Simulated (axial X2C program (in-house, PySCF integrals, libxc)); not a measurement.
ZrSi: relativistic diatomic calculation

ZrSi, single determinant with Ω = 4. Computed at this level: TPSS, two-component X2C with atomic mean-field Coulomb and Gaunt terms, Zr dyall-v3z, Si dyall-v3z (cores contracted) (axial X2C program (in-house, PySCF integrals, libxc)).

## Input
```
{"zs": [40, 14], "q": 0, "bas": ["dyall-v3z", "dyall-v3z"], "levels": ["PBE0", "HF", "B3LYP", "TPSS"], "cc": false, "r0": 2.7, "npts": 10, "nst": 2, "ntry": 6, "thr": -6.0}
```

The line is the task of a batch: nuclear charges, charge, bases, the levels to run, a first guess of the distance and further settings. This report covers TPSS with spin-orbit coupling. The log is that of the reference distance 2.524 Å.

Hardware: 1 CPU thread, shared host.

The run was one of a batch that the task file lists, launched with:
```bash
python <driver script> task.json out
```

## The program's output
```
two-component X2C + atomic mean field  TPSS
basis functions 184  fitting functions 1034  grid points 5083
iter        total energy     max residual
   1      -3886.830455698     2.73e-02
   2      -3886.831696941     6.30e-03
   3      -3886.819479421     2.29e-02
   4      -3886.831143699     7.71e-03
   5      -3886.832581646     7.20e-04
   6      -3886.832595043     4.19e-04
   7      -3886.832598677     5.73e-05
   8      -3886.832598903     2.05e-05
   9      -3886.832598977     1.89e-05
  10      -3886.832599024     7.99e-06
  11      -3886.832599031     1.38e-06
  12      -3886.832599032     6.94e-07
converged
one-electron -5600.21554081  Coulomb 1733.47841849  exact exchange 0.00000000  xc functional -135.86952679  nuclear repulsion 117.40857295  atomic mean-field constant -1.63452287
```

## The points of the curve

```tsv
R (Å)	E (hartree)	dipole (D; origin at the first atom, positive when the second is positive)	highest filled (eV)	lowest empty (eV)
2.196	−3886.797377	−3.54	−3.18	−4.11
2.297	−3886.810556	−3.75	−3.24	−3.95
2.373	−3886.826112	−3.43	−3.51	−3.60
2.448	−3886.830784	−3.53	−3.55	−3.64
2.524	−3886.832599	−3.61	−3.58	−3.67
2.612	−3886.831951	−3.69	−3.63	−3.71
2.701	−3886.829080	−3.76	−3.67	−3.76
2.814	−3886.823148	−3.82	−3.72	−3.81
2.953	−3886.813795	−3.88	−3.78	−3.87
3.155	−3886.798436	−3.95	−3.85	−3.94
```

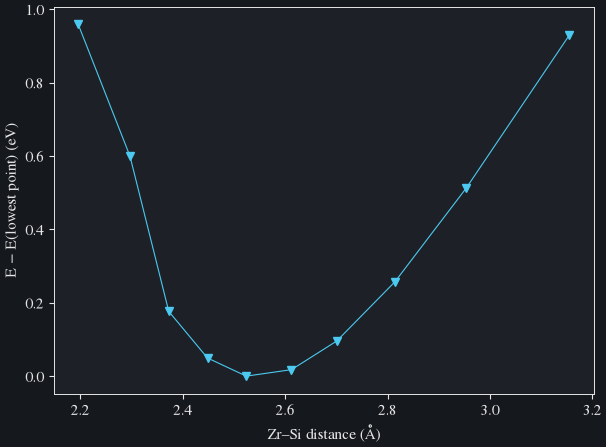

**Figure 1.** Energy at 10 bond lengths, for one set of occupations held fixed; the line joins the points. The lowest point is at 2.52 Å; the points are too few or too rough near it for spectroscopic constants. The lowest point lies 2.99 eV below Zr + Si.

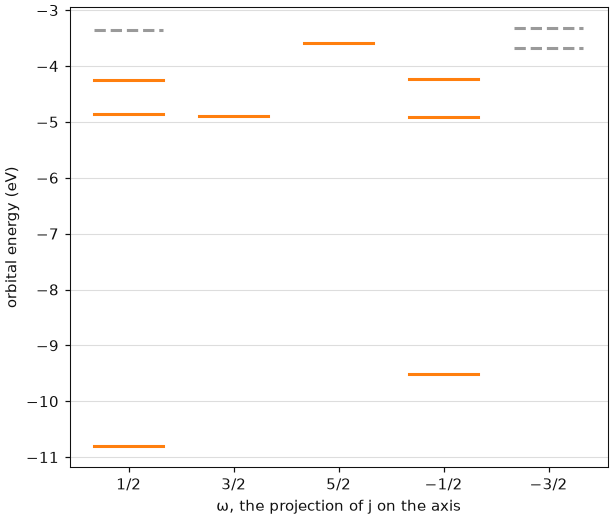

**Figure 2.** Orbital energies near the frontier at 2.52 Å, filled (solid) and empty (dashed). The highest filled spinor (5/2; 99 % Zr d) lies at −3.58 eV, the lowest empty one (−3/2; 99 % Zr d) at −3.67 eV.

## Results in brief

```tsv
quantity	value
outcome	converged
wall time	16 s
```

## Remarks

To bear in mind: curve is not smooth near the minimum; at every distance an empty level lies below a filled one, since the occupations are held fixed.
